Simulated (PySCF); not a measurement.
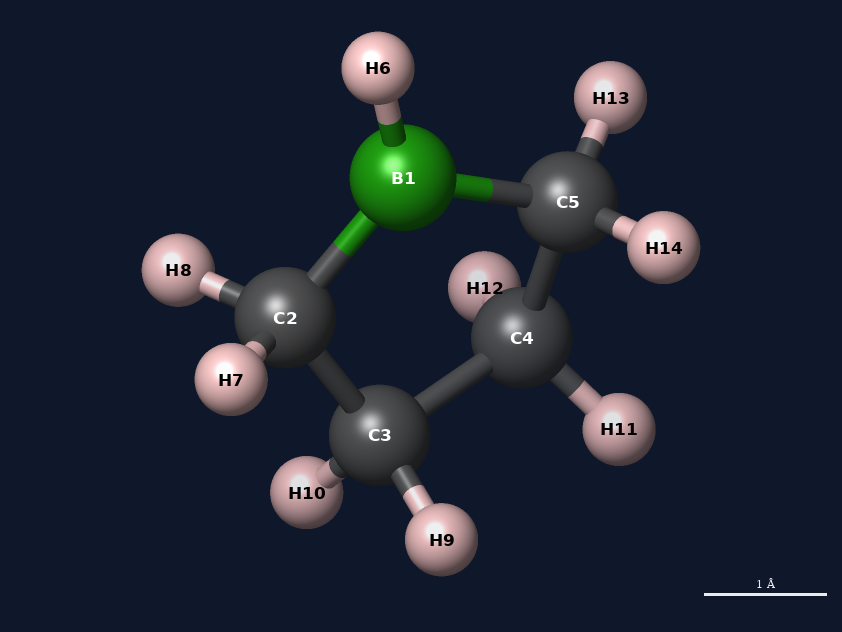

The atoms are numbered. Geometry: a frame of a GFN2-xTB molecular-dynamics simulation, not a minimum.

Which atoms are bonded, and how long are the bonds?

```csv
bond,length (Å),order
B1–C2,1.541,single
B1–C5,1.618,single
B1–H6,1.209,single
C2–C3,1.520,single
C2–H7,1.087,single
C2–H8,1.077,single
C3–C4,1.564,single
C3–H9,1.132,single
C3–H10,1.086,single
C4–C5,1.560,single
C4–H11,1.107,single
C4–H12,1.094,single
C5–H13,1.044,single
C5–H14,1.100,single
```

The PBE0/pcSseg-1 NMR shielding run behind this (14 atoms in its input) needed 11 s of wall time on one thread (processor not recorded).
